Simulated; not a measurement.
# LaSb: what a guessed cell relaxes into, part 2 of 3

Aim: relax a trial structure of LaSb and see where it ends.

DFT PBE, scalar-relativistic, plane waves, PAW. The steps go on from the part before.

### Step 3. Coarse relaxation

The input, input.yaml:

```yaml
crystal:
  lattice:
    - [5.30930851, 0.0, 0.0]
    - [0.0, 3.51465186, 0.0]
    - [0.0, 0.0, 5.42063156]
  atoms:
    - { symbol: La, position: [0.25, 0.0, 0.31199999] }
    - { symbol: La, position: [0.75, 0.0, 0.68800001] }
    - { symbol: Sb, position: [0.25, 0.5, 0.81199996] }
    - { symbol: Sb, position: [0.75, 0.5, 0.18800004] }
basis:
  ecutwfc: 420
kpoints:
  mp_grid: { grid: [4, 6, 4] }
hamiltonian:
  xc: pbe
scf:
  occupations: { method: gaussian, width: 0.1 }
  lower_state_search: "off"
output:
  forces: true
  stress: true
  eigenvalues: true
relax:
  adjacent_minimum: "off"
  f_tol: 0.04
  max_steps: 70
  cell: { stress_tol: 0.4 }
```

On the command line:

```bash
dft run input.yaml --threads 1 --pin off --max-ram 2560MiB --backend cpu --events-out ev --progress --plain --runs-dir out
```

What it wrote:

```text
Warning: RAYON_NUM_THREADS=1 ignored (pool sized by the plan → 1); use --threads N
Engine: dft, aarch64-unknown-linux-gnu
[... 4 set-up lines as earlier in the session ...]
  parameter kappa = 0.804
  parameter beta = 0.06672455060314922
  exchange = pbe_x(kappa = kappa, mu = beta*pi^2/3)
  correlation = pbe_c(beta = beta)
Crystal: 4 atoms, lattice volume = 101.151 Å³
Basis set: ecut = 420 eV, 1957 PW (Γ), exchange–correlation on 72×48×80 points (8 copies of the dense FFT grid, shifted against one another)
Bands: 32, of which v1, the nominal top of the filled ones, is band 26 counted from 1 (25 counted from 0)
[... 2 set-up lines as earlier in the session ...]
k-points: 36 of 96
Non-local potential: La, projectors of the file, l = 0: 3, l = 1: 2, l = 2: 2, l = 3: 3
Non-local potential: Sb, projectors of the file, l = 0: 2, l = 1: 2, l = 2: 2, l = 3: 2
PAW form: soft (Blöchl's): semilocal exchange-correlation on the pseudo side does not see the compensation charge
PAW one-centre angular grid: La, 590 points (default); XC on 64 Gauss nodes
PAW one-centre angular grid: Sb, 590 points (default); XC on 64 Gauss nodes
Initial density: superposition of atomic densities (neutral atoms: chi_scale 0, normalization atom), corrected by the library's trained network
Initial wavefunctions: pseudopotential atomic-orbital guess
Functional: x = pbe(κ = 0.804, μ = 0.2195149727645171), c = pbe(β = 0.06672455060314922)
SCF iter   1: F=—  HF=-25471.856679 eV  |F-HF|=—  |Δ(HF+E_count)|=         —  Δρ=5.41e-3  dr2=4.94e-2  ethr=1.77e-3  ⟨swp⟩=6.3  Hψ=5090  notcnv=0
preconditioner: auto → Kerker (q_TF=auto, 2.442 Å⁻¹)  [metal: Δε(μ)=0.032 eV  Ē_g=10.715 eV  σ=0.100 eV  W_gap=0.18  n_scr=30 (ndim 8)  ℏωp=19.5 eV  f_vac=0.000  D(μ)=2.52/eV (n_scr^D=10)]
SCF iter   2: F=—  HF=-25471.847924 eV  |F-HF|=—  |Δ(HF+E_count)|=   8.75e-3  Δρ=3.10e-3  dr2=1.36e-2  ethr=9.49e-5  ⟨swp⟩=2.2  Hψ=1887  notcnv=0
SCF iter   3: F=—  HF=-25471.845560 eV  |F-HF|=—  |Δ(HF+E_count)|=   2.36e-3  Δρ=7.51e-4  dr2=7.65e-4  ethr=2.62e-5  ⟨swp⟩=2.1  Hψ=1685  notcnv=0
SCF iter   4: F=—  HF=-25471.845441 eV  |F-HF|=—  |Δ(HF+E_count)|=   1.19e-4  Δρ=2.24e-4  dr2=7.24e-5  ethr=1.47e-6  ⟨swp⟩=2.4  Hψ=2014  notcnv=0
SCF iter   5: F=—  HF=-25471.845484 eV  |F-HF|=—  |Δ(HF+E_count)|=   4.25e-5  Δρ=4.95e-5  dr2=5.09e-6  ethr=1.39e-7  ⟨swp⟩=2.1  Hψ=1775  notcnv=0
SCF iter   6: F=—  HF=-25471.845483 eV  |F-HF|=—  |Δ(HF+E_count)|=   3.44e-7  Δρ=1.57e-5  dr2=3.15e-7  ethr=9.79e-9  ⟨swp⟩=2.0  Hψ=1575  notcnv=0
SCF iter   7: F=-25471.845483 eV  HF=-25471.845483 eV  |F-HF|=1.06e-8  |Δ(HF+E_count)|=   8.17e-9  Δρ=3.87e-6  dr2=1.65e-8  ethr=1.92e-10  ⟨swp⟩=11.0  Hψ=5631  notcnv=0
SCF 1 converged in 7 iterations: F = -25471.845483 eV  dr2 = 1.65e-8
relax step   1: F+E_penalty+E_count = -25471.84548318 eV  Δ(F+E_penalty+E_count) = +0.000e0 eV  max|allowed force component| = 6.759e-1 eV/Å  Δτ_max = 0.0000 Å  P = +15.574 GPa  Ω = 101.151 Å³  (7 SCF iters, dr2 threshold 1.00e-7 eV, accepted)
Crystal: 4 atoms, lattice volume = 112.056 Å³
Basis set: ecut = 420 eV, 2185 PW (Γ), exchange–correlation on 72×48×80 points (8 copies of the dense FFT grid, shifted against one another)
Initial density: handed on by an earlier stage of this run
Initial wavefunctions: those handed on with the density
iter 1 solved again at ethr=9.42e-4 eV; its pass at ethr=3.10e-3 eV (dr2=4.90e-1 eV) is discarded
SCF iter   1: F=—  HF=-25472.833126 eV  |F-HF|=—  |Δ(HF+E_count)|=         —  Δρ=9.82e-3  dr2=4.96e-1  ethr=9.42e-4  ⟨swp⟩=1.0  Hψ=8526  notcnv=0
preconditioner: auto → Kerker (q_TF=auto, 2.401 Å⁻¹)  [metal: Δε(μ)=0.033 eV  Ē_g=10.627 eV  σ=0.100 eV  W_gap=0.18  n_scr=30 (ndim 8)  ℏωp=18.6 eV  f_vac=0.000  D(μ)=2.26/eV (n_scr^D=10)]
SCF iter   2: F=—  HF=-25472.755052 eV  |F-HF|=—  |Δ(HF+E_count)|=   7.81e-2  Δρ=5.76e-3  dr2=1.79e-1  ethr=9.42e-4  ⟨swp⟩=3.2  Hψ=1531  notcnv=0
SCF iter   3: F=—  HF=-25472.717752 eV  |F-HF|=—  |Δ(HF+E_count)|=   3.73e-2  Δρ=1.02e-3  dr2=2.48e-3  ethr=3.43e-4  ⟨swp⟩=3.1  Hψ=1732  notcnv=0
SCF iter   4: F=—  HF=-25472.717678 eV  |F-HF|=—  |Δ(HF+E_count)|=   7.43e-5  Δρ=4.58e-4  dr2=5.11e-4  ethr=4.77e-6  ⟨swp⟩=2.1  Hψ=2077  notcnv=0  defer=1
SCF iter   5: F=—  HF=-25472.717574 eV  |F-HF|=—  |Δ(HF+E_count)|=   1.04e-4  Δρ=1.25e-4  dr2=2.29e-5  ethr=9.84e-7  ⟨swp⟩=2.0  Hψ=1554  notcnv=0  defer=1
SCF iter   6: F=—  HF=-25472.717730 eV  |F-HF|=—  |Δ(HF+E_count)|=   1.56e-4  Δρ=4.48e-5  dr2=2.27e-6  ethr=4.40e-8  ⟨swp⟩=2.0  Hψ=2002  notcnv=0  defer=1
SCF iter   7: F=-25472.717730 eV  HF=-25472.717730 eV  |F-HF|=1.54e-8  |Δ(HF+E_count)|=   4.17e-7  Δρ=8.99e-6  dr2=1.34e-7  ethr=7.69e-10  ⟨swp⟩=10.2  Hψ=7195  notcnv=0
SCF 2 converged in 7 iterations: F = -25472.717730 eV  dr2 = 1.34e-7
relax step   2: F+E_penalty+E_count = -25472.71773018 eV  Δ(F+E_penalty+E_count) = -8.722e-1 eV  max|allowed force component| = 5.663e-1 eV/Å  Δτ_max = 0.0544 Å  P = +6.137 GPa  Ω = 112.056 Å³  energy of the carried Pulay correction = -1.511e-3 eV  (7 SCF iters, dr2 threshold 4.00e-7 eV, accepted)
Crystal: 4 atoms, lattice volume = 120.512 Å³
Basis set: ecut = 420 eV, 2357 PW (Γ), exchange–correlation on 72×48×80 points (8 copies of the dense FFT grid, shifted against one another)
iter 1 solved again at ethr=2.46e-3 eV; its pass at ethr=3.10e-3 eV (dr2=1.28e0 eV) is discarded
SCF iter   1: F=—  HF=-25473.573483 eV  |F-HF|=—  |Δ(HF+E_count)|=         —  Δρ=1.67e-2  dr2=1.28e0  ethr=2.46e-3  ⟨swp⟩=1.0  Hψ=9358  notcnv=0
preconditioner: auto → Kerker (q_TF=auto, 2.372 Å⁻¹)  [metal: Δε(μ)=0.037 eV  Ē_g=10.511 eV  σ=0.100 eV  W_gap=0.20  n_scr=30 (ndim 8)  ℏωp=17.9 eV  f_vac=0.000  D(μ)=1.75/eV (n_scr^D=8)]
SCF iter   2: F=—  HF=-25473.374718 eV  |F-HF|=—  |Δ(HF+E_count)|=   1.99e-1  Δρ=9.91e-3  dr2=5.24e-1  ethr=2.46e-3  ⟨swp⟩=3.3  Hψ=1465  notcnv=0  defer=1
SCF iter   3: F=—  HF=-25473.264730 eV  |F-HF|=—  |Δ(HF+E_count)|=   1.10e-1  Δρ=1.63e-3  dr2=4.37e-3  ethr=1.01e-3  ⟨swp⟩=5.0  Hψ=2394  notcnv=0  defer=1
SCF iter   4: F=—  HF=-25473.264256 eV  |F-HF|=—  |Δ(HF+E_count)|=   4.73e-4  Δρ=6.34e-4  dr2=1.25e-3  ethr=8.41e-6  ⟨swp⟩=2.2  Hψ=2029  notcnv=0  defer=3
SCF iter   5: F=—  HF=-25473.264049 eV  |F-HF|=—  |Δ(HF+E_count)|=   2.07e-4  Δρ=1.71e-4  dr2=4.04e-5  ethr=2.40e-6  ⟨swp⟩=2.0  Hψ=1436  notcnv=0  defer=3
SCF iter   6: F=—  HF=-25473.264110 eV  |F-HF|=—  |Δ(HF+E_count)|=   6.08e-5  Δρ=5.10e-5  dr2=2.67e-6  ethr=7.76e-8  ⟨swp⟩=2.1  Hψ=1912  notcnv=0  defer=3
SCF iter   7: F=-25473.264112 eV  HF=-25473.264111 eV  |F-HF|=6.15e-8  |Δ(HF+E_count)|=   1.50e-6  Δρ=1.12e-5  dr2=1.48e-7  ethr=7.69e-10  ⟨swp⟩=12.0  Hψ=7708  notcnv=0
the search or the solves at the SCF's close seem to have found levels that the self-consistency loop had missed (the run counts 1). By its estimate they hold under 1e-12 electrons; where the run keeps them, the occupations were computed again with them
SCF 3 converged in 7 iterations: F = -25473.264112 eV  dr2 = 1.48e-7
relax step   3: F+E_penalty+E_count = -25473.26411150 eV  Δ(F+E_penalty+E_count) = -5.464e-1 eV  max|allowed force component| = 3.114e-1 eV/Å  Δτ_max = 0.1946 Å  P = +1.291 GPa  Ω = 120.512 Å³  energy of the carried Pulay correction = -2.580e-3 eV  (7 SCF iters, dr2 threshold 4.00e-7 eV, accepted)
Crystal: 4 atoms, lattice volume = 124.036 Å³
Basis set: ecut = 420 eV, 2419 PW (Γ), exchange–correlation on 72×48×80 points (8 copies of the dense FFT grid, shifted against one another)
iter 1 solved again at ethr=7.33e-4 eV; its pass at ethr=3.10e-3 eV (dr2=3.81e-1 eV) is discarded
SCF iter   1: F=—  HF=-25473.439201 eV  |F-HF|=—  |Δ(HF+E_count)|=         —  Δρ=9.82e-3  dr2=3.84e-1  ethr=7.33e-4  ⟨swp⟩=1.4  Hψ=8750  notcnv=0
preconditioner: auto → Resta (q_TF=auto, 2.360 Å⁻¹)  ε∞=3.9  [insulator: Δε(μ)=0.199 eV  Ē_g=10.403 eV  σ=0.100 eV  W_gap=0.51  n_scr=30 (ndim 8)  ℏωp=17.6 eV  f_vac=0.000  D(μ)=1.40/eV (n_scr^D=4)  ε∞_Penn≈3.9]
SCF iter   2: F=—  HF=-25473.352972 eV  |F-HF|=—  |Δ(HF+E_count)|=   8.62e-2  Δρ=4.05e-3  dr2=2.96e-2  ethr=7.33e-4  ⟨swp⟩=4.4  Hψ=2203  notcnv=0
SCF iter   3: F=—  HF=-25473.346827 eV  |F-HF|=—  |Δ(HF+E_count)|=   6.14e-3  Δρ=1.46e-3  dr2=2.10e-3  ethr=5.69e-5  ⟨swp⟩=2.6  Hψ=1782  notcnv=0
SCF iter   4: F=—  HF=-25473.346767 eV  |F-HF|=—  |Δ(HF+E_count)|=   6.07e-5  Δρ=2.27e-4  dr2=7.58e-5  ethr=4.04e-6  ⟨swp⟩=2.3  Hψ=1909  notcnv=0
SCF iter   5: F=—  HF=-25473.346604 eV  |F-HF|=—  |Δ(HF+E_count)|=   1.63e-4  Δρ=7.35e-5  dr2=1.42e-5  ethr=1.46e-7  ⟨swp⟩=2.3  Hψ=2153  notcnv=0
SCF iter   6: F=-25473.346602 eV  HF=-25473.346602 eV  |F-HF|=2.17e-8  |Δ(HF+E_count)|=   1.77e-6  Δρ=1.91e-5  dr2=3.41e-7  ethr=7.69e-10  ⟨swp⟩=11.1  Hψ=8758  notcnv=0
SCF 4 converged in 6 iterations: F = -25473.346602 eV  dr2 = 3.41e-7
relax step   4: F+E_penalty+E_count = -25473.34660176 eV  Δ(F+E_penalty+E_count) = -8.249e-2 eV  max|allowed force component| = 1.160e-1 eV/Å  Δτ_max = 0.1290 Å  P = -0.911 GPa  Ω = 124.036 Å³  energy of the carried Pulay correction = -3.003e-3 eV  (6 SCF iters, dr2 threshold 4.00e-7 eV, accepted)
Crystal: 4 atoms, lattice volume = 122.789 Å³
Basis set: ecut = 420 eV, 2391 PW (Γ), exchange–correlation on 72×48×80 points (8 copies of the dense FFT grid, shifted against one another)
iter 1 solved again at ethr=3.13e-5 eV; its pass at ethr=3.10e-3 eV (dr2=1.63e-2 eV) is discarded
SCF iter   1: F=—  HF=-25473.364589 eV  |F-HF|=—  |Δ(HF+E_count)|=         —  Δρ=1.85e-3  dr2=1.66e-2  ethr=3.13e-5  ⟨swp⟩=2.1  Hψ=8087  notcnv=0
preconditioner: auto → Resta (q_TF=auto, 2.364 Å⁻¹)  ε∞=3.9  [insulator: Δε(μ)=0.262 eV  Ē_g=10.415 eV  σ=0.100 eV  W_gap=0.60  n_scr=30 (ndim 8)  ℏωp=17.7 eV  f_vac=0.000  D(μ)=1.75/eV (n_scr^D=8)  ε∞_Penn≈3.9]
SCF iter   2: F=—  HF=-25473.360851 eV  |F-HF|=—  |Δ(HF+E_count)|=   3.74e-3  Δρ=7.66e-4  dr2=1.57e-3  ethr=3.13e-5  ⟨swp⟩=2.4  Hψ=1615  notcnv=0
SCF iter   3: F=—  HF=-25473.360649 eV  |F-HF|=—  |Δ(HF+E_count)|=   2.01e-4  Δρ=2.95e-4  dr2=1.01e-4  ethr=3.02e-6  ⟨swp⟩=2.1  Hψ=1797  notcnv=0
SCF iter   4: F=—  HF=-25473.360569 eV  |F-HF|=—  |Δ(HF+E_count)|=   8.02e-5  Δρ=1.24e-4  dr2=3.59e-5  ethr=1.94e-7  ⟨swp⟩=2.0  Hψ=2023  notcnv=0
SCF iter   5: F=—  HF=-25473.360560 eV  |F-HF|=—  |Δ(HF+E_count)|=   9.08e-6  Δρ=3.56e-5  dr2=2.66e-6  ethr=6.91e-8  ⟨swp⟩=2.0  Hψ=1900  notcnv=0
SCF iter   6: F=-25473.360559 eV  HF=-25473.360559 eV  |F-HF|=6.96e-8  |Δ(HF+E_count)|=   5.11e-7  Δρ=6.32e-6  dr2=8.41e-8  ethr=7.69e-10  ⟨swp⟩=11.4  Hψ=7561  notcnv=0
SCF 5 converged in 6 iterations: F = -25473.360559 eV  dr2 = 8.41e-8
relax step   5: F+E_penalty+E_count = -25473.36055935 eV  Δ(F+E_penalty+E_count) = -1.396e-2 eV  max|allowed force component| = 3.421e-2 eV/Å  Δτ_max = 0.0237 Å  P = -0.303 GPa  Ω = 122.789 Å³  energy of the carried Pulay correction = -2.855e-3 eV  (6 SCF iters, dr2 threshold 4.00e-7 eV, accepted)
Crystal: 4 atoms, lattice volume = 122.081 Å³
Basis set: ecut = 420 eV, 2359 PW (Γ), exchange–correlation on 72×48×80 points (8 copies of the dense FFT grid, shifted against one another)
iter 1 solved again at ethr=9.72e-6 eV; its pass at ethr=3.10e-3 eV (dr2=5.05e-3 eV) is discarded
SCF iter   1: F=—  HF=-25473.369352 eV  |F-HF|=—  |Δ(HF+E_count)|=         —  Δρ=1.51e-3  dr2=5.32e-3  ethr=9.72e-6  ⟨swp⟩=2.5  Hψ=8437  notcnv=0
preconditioner: auto → Kerker (q_TF=auto, 2.367 Å⁻¹)  [metal: Δε(μ)=0.085 eV  Ē_g=10.461 eV  σ=0.100 eV  W_gap=0.39  n_scr=30 (ndim 8)  ℏωp=17.8 eV  f_vac=0.000  D(μ)=1.46/eV (n_scr^D=4)]
SCF iter   2: F=—  HF=-25473.368391 eV  |F-HF|=—  |Δ(HF+E_count)|=   9.61e-4  Δρ=1.03e-3  dr2=2.52e-3  ethr=9.72e-6  ⟨swp⟩=1.0  Hψ=1153  notcnv=0
preconditioner: auto → Resta (q_TF=auto, 2.367 Å⁻¹)  ε∞=3.9  [insulator: Δε(μ)=0.235 eV  Ē_g=10.427 eV  σ=0.100 eV  W_gap=0.50  n_scr=30 (ndim 8)  ℏωp=17.8 eV  f_vac=0.000  D(μ)=1.52/eV (n_scr^D=4)  ε∞_Penn≈3.9]
SCF iter   3: F=—  HF=-25473.367709 eV  |F-HF|=—  |Δ(HF+E_count)|=   6.82e-4  Δρ=1.46e-4  dr2=2.87e-5  ethr=4.85e-6  ⟨swp⟩=2.0  Hψ=1443  notcnv=0
SCF iter   4: F=—  HF=-25473.367749 eV  |F-HF|=—  |Δ(HF+E_count)|=   3.98e-5  Δρ=6.38e-5  dr2=9.06e-6  ethr=5.51e-8  ⟨swp⟩=2.0  Hψ=2102  notcnv=0
SCF iter   5: F=—  HF=-25473.367748 eV  |F-HF|=—  |Δ(HF+E_count)|=   1.09e-6  Δρ=1.98e-5  dr2=6.27e-7  ethr=1.74e-8  ⟨swp⟩=2.3  Hψ=1765  notcnv=0
SCF iter   6: F=-25473.367748 eV  HF=-25473.367748 eV  |F-HF|=8.04e-10  |Δ(HF+E_count)|=   1.98e-8  Δρ=3.73e-6  dr2=1.67e-8  ethr=7.69e-10  ⟨swp⟩=10.6  Hψ=7169  notcnv=0
SCF 6 converged in 6 iterations: F = -25473.367748 eV  dr2 = 1.67e-8
relax step   6: F+E_penalty+E_count = -25473.36774778 eV  Δ(F+E_penalty+E_count) = -7.188e-3 eV  max|allowed force component| = 8.676e-4 eV/Å  Δτ_max = 0.0052 Å  P = -0.032 GPa  Ω = 122.081 Å³  energy of the carried Pulay correction = -2.770e-3 eV  (6 SCF iters, dr2 threshold 4.00e-7 eV, accepted)
Basis set: ecut = 420 eV, 2359 PW (Γ), exchange–correlation on 80×48×80 points (8 copies of the dense FFT grid, shifted against one another)
Initial wavefunctions: pseudopotential atomic-orbital guess (no wavefunctions were taken with the density)
iter 1 solved again at ethr=4.58e-7 eV; its pass at ethr=3.10e-3 eV (dr2=2.38e-4 eV) is discarded
SCF iter   1: F=—  HF=-25473.373621 eV  |F-HF|=—  |Δ(HF+E_count)|=         —  Δρ=1.70e-4  dr2=5.40e-6  ethr=4.58e-7  ⟨swp⟩=4.3  Hψ=8474  notcnv=0
preconditioner: auto → Resta (q_TF=auto, 2.367 Å⁻¹)  ε∞=3.9  [insulator: Δε(μ)=0.238 eV  Ē_g=10.428 eV  σ=0.100 eV  W_gap=0.52  n_scr=30 (ndim 8)  ℏωp=17.8 eV  f_vac=0.000  D(μ)=1.58/eV (n_scr^D=8)  ε∞_Penn≈3.9]
SCF iter   2: F=—  HF=-25473.373697 eV  |F-HF|=—  |Δ(HF+E_count)|=   7.61e-5  Δρ=9.05e-5  dr2=1.49e-6  ethr=1.04e-8  ⟨swp⟩=2.2  Hψ=2092  notcnv=0
SCF iter   3: F=—  HF=-25473.373702 eV  |F-HF|=—  |Δ(HF+E_count)|=   5.30e-6  Δρ=4.27e-6  dr2=5.41e-9  ethr=2.87e-9  ⟨swp⟩=2.0  Hψ=2093  notcnv=0
SCF iter   4: F=-25473.373702 eV  HF=-25473.373702 eV  |F-HF|=6.88e-10  |Δ(HF+E_count)|=   1.77e-8  Δρ=1.00e-6  dr2=5.51e-10  ethr=4.92e-12  ⟨swp⟩=8.4  Hψ=5473  notcnv=0
SCF 7 converged in 4 iterations: F = -25473.373702 eV  dr2 = 5.51e-10
relax step   7: F+E_penalty+E_count = -25473.37370193 eV  Δ(F+E_penalty+E_count) = -5.954e-3 eV  max|allowed force component| = 9.160e-4 eV/Å  Δτ_max = 0.0000 Å  P = +0.065 GPa  Ω = 122.081 Å³  stress off target by 1.47e-1 GPa  SCF on the basis re-selected at this cell (its energy is not comparable with the rows above)  (4 SCF iters)
basis re-selected at this cell: Δ(F+E_penalty+E_count) = -5.954e-3 eV, ΔP = +0.097 GPa vs the last step (what re-selecting the basis moved, of the pressure what is left beyond the Pulay correction that the steps carried, after the strain that the cell walked since its last selection, with what the two solves' SCF thresholds leave and, on support functions, any second-order correction that the steps lacked; it is no measure of the basis error at this ecutwfc). The dense FFT grid was sized anew with the basis: this SCF ran on 40×24×40 points, the steps before it on 36×24×40, so part of this shift can come from that change (see relax.cell in the input reference). This SCF's stress stands 1.47e-1 GPa from its target on what of the cell is left free (relax.cell.stress_tol is 4.00e-1 GPa) and its largest allowed force component is 9.16e-4 eV/Å (relax.f_tol is 4.00e-2 eV/Å): within both
SCF converged after 4 iterations
Free energy (F): -25473.373702 eV
Harris-Foulkes:  -25473.373702 eV  (|F-HF|=6.88e-10)
Internal energy: -25473.365827 eV  (E = F + TS)
E sigma→0 (E₀):  -25473.369764 eV
Entropy (-TS):   -0.007875 eV (-1.969 meV/atom)
Fermi energy:    11.786723 eV
--- Per-component energies (eV) ---
  E_band       = -340.648044
  E_kinetic    = 800.088968
  E_local      = -3740.568378  (includes V_loc(G=0)·N_el)
  E_nonlocal   = 918.225176
  E_hartree    = 1646.304639
  E_xc         = -556.538389
  E_vxc        = -489.198082  (∫ρ·V_xc dr)
  E_paw        = -19987.080119  (= ΣΔE_a)
  E_vpaw       = -1121.805103  (= ΣTr[D̂ρ^β])
  E_aug_tail   = -0.000003  (compensation charges beyond the density's cutoff)
  E_ewald      = -4553.797722
  E_smearing   = -0.007875  (= −TS)
  E_closure    = 0.000000  (closes the sum)
  Σ components = -25473.373702   (vs F -25473.373702, Δ=0.00e0)
--- Forces (eV/Å), atoms counted from 1 ---
  atom   1  La     0.00000000    -0.00000000    -0.00091597
  atom   2  La    -0.00000000     0.00000000     0.00091597
  atom   3  Sb    -0.00000000     0.00000000     0.00085207
  atom   4  Sb     0.00000000    -0.00000000    -0.00085207
  max |Σ_I F_I| component: 1.08e-19 eV/Å
--- Stress (GPa, compression-positive) ---
        0.147457       0.000000       0.000000
        0.000000      -0.074765       0.000000
        0.000000       0.000000       0.121209
  P = ⅓ Tr σ = 0.0646 GPa (0.646 kbar)
--- Band table (eV; the first three rows and the last of 36) ---
  k-point 0: bands = ["-21.1340", "-21.0910", "-16.4971", "-16.4931", "-16.4704", "-16.4703", "-16.4687", "-16.4686", "-16.4195", "-16.4190", "-16.4101", "-16.3980", "-5.0663", "-5.0662", "-4.7426", "-4.7423", "-4.3140", "-4.2543", "1.8254", "2.6421", "9.5836", "9.5864", "10.9345", "11.0160", "11.2190", "11.4660", "11.4668", "12.9524", "13.0435", "13.4036", "13.4038", "13.4618"]
  k-point 1: bands = ["-21.1272", "-21.0968", "-16.4965", "-16.4937", "-16.4703", "-16.4701", "-16.4690", "-16.4688", "-16.4202", "-16.4199", "-16.4084", "-16.3999", "-5.0442", "-5.0200", "-4.8184", "-4.7912", "-4.3035", "-4.2612", "2.1134", "2.7304", "8.9597", "9.6460", "10.0442", "10.3297", "11.4260", "11.6261", "12.3365", "12.8546", "12.9079", "13.3162", "13.3578", "13.3930"]
  k-point 2: bands = ["-21.1116", "-21.1115", "-16.4951", "-16.4951", "-16.4697", "-16.4697", "-16.4694", "-16.4694", "-16.4209", "-16.4209", "-16.4042", "-16.4042", "-4.9576", "-4.9576", "-4.9068", "-4.9066", "-4.2806", "-4.2806", "2.6217", "2.6219", "8.8405", "8.8408", "9.8623", "9.8627", "11.6904", "11.6905", "12.7542", "12.7543", "13.1380", "13.1381", "13.2872", "13.2872"]
  k-point 35: bands = ["-21.0021", "-21.0021", "-16.4801", "-16.4801", "-16.4789", "-16.4789", "-16.4561", "-16.4561", "-16.4205", "-16.4205", "-16.4028", "-16.4028", "-5.3801", "-5.3801", "-4.9437", "-4.9437", "-4.5644", "-4.5644", "3.3960", "3.3960", "9.0544", "9.0544", "10.0260", "10.0260", "11.6755", "11.6755", "12.0203", "12.0203", "12.8292", "12.8292", "13.4202", "13.4202"]
--- Relaxed structure (6 steps of the walk, 6 accepted, 1 SCFs on fresh bases) ---
  F+E_penalty+E_count = -25473.37370193 eV   max|allowed force component| = 9.160e-4 eV/Å   (the final SCF, on the basis selected at the relaxed cell)
  cell:  # Å, volume = 122.0813 Å³
    - [5.840982365405689, -3.840587718875893e-33, -5.251580278024438e-17]
    - [-3.123496320660843e-33, 3.5766481201098275, 1.053264428374744e-33]
    - [-5.3616929099742303e-17, 1.6244449319294737e-33, 5.843686548289506]
  atoms:
    - { symbol: La, position: [0.25, -2.6542381833874358e-34, 0.25001950574693327] }
    - { symbol: La, position: [0.7499999999999999, 2.637114066075261e-34, 0.7499804942530669] }
    - { symbol: Sb, position: [0.25, 0.49999999999999994, 0.7499792024726839] }
    - { symbol: Sb, position: [0.7499999999999999, 0.49999999999999994, 0.250020797527316] }
```

It took 1.9 min on 1 thread of Arm Neoverse N1, shared host; peak memory 0.44 GiB.

The steps of the relaxation:

| step | energy from step 1 (eV/cell) | largest force component (eV/Å) | pressure (GPa) | volume (Å³) |
| --- | --- | --- | --- | --- |
| 1 | 0.0000 | 0.6759 | 15.57 | 101.15 |
| 2 | -0.8722 | 0.5663 | 6.14 | 112.06 |
| 3 | -1.4186 | 0.3114 | 1.29 | 120.51 |
| 4 | -1.5011 | 0.1160 | -0.91 | 124.04 |
| 5 | -1.5151 | 0.0342 | -0.30 | 122.79 |
| 6 | -1.5223 | 0.0009 | -0.03 | 122.08 |
| 7 | -1.5282 | 0.0009 | 0.06 | 122.08 |

Step 1 is the start. Step 7 repeats the geometry before it on a plane-wave basis chosen anew for that cell, so its energy need not be comparable with the rows above.

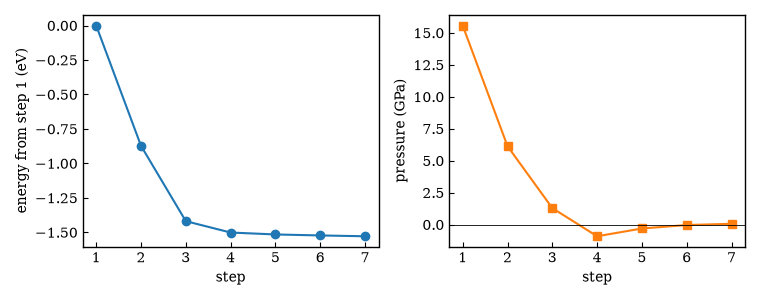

Energy and pressure along the relaxation.

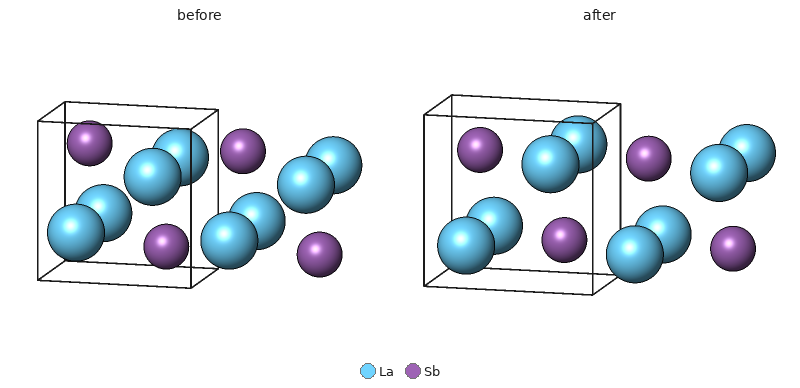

Before and after, at one scale.

|  | before | after | change |
| --- | --- | --- | --- |
| a (Å) | 5.309 | 5.841 | +10.0 % |
| b (Å) | 3.515 | 3.577 | +1.8 % |
| c (Å) | 5.421 | 5.844 | +7.8 % |
| volume (Å³/atom) | 25.29 | 30.52 | +20.7 % |
| shortest distance (Å) | 3.230 | 3.425 | +6.0 % |
| space group (0.01 Å) | Pmma | P4/mmm | changed |

(Part 2 of 3 ends here.)
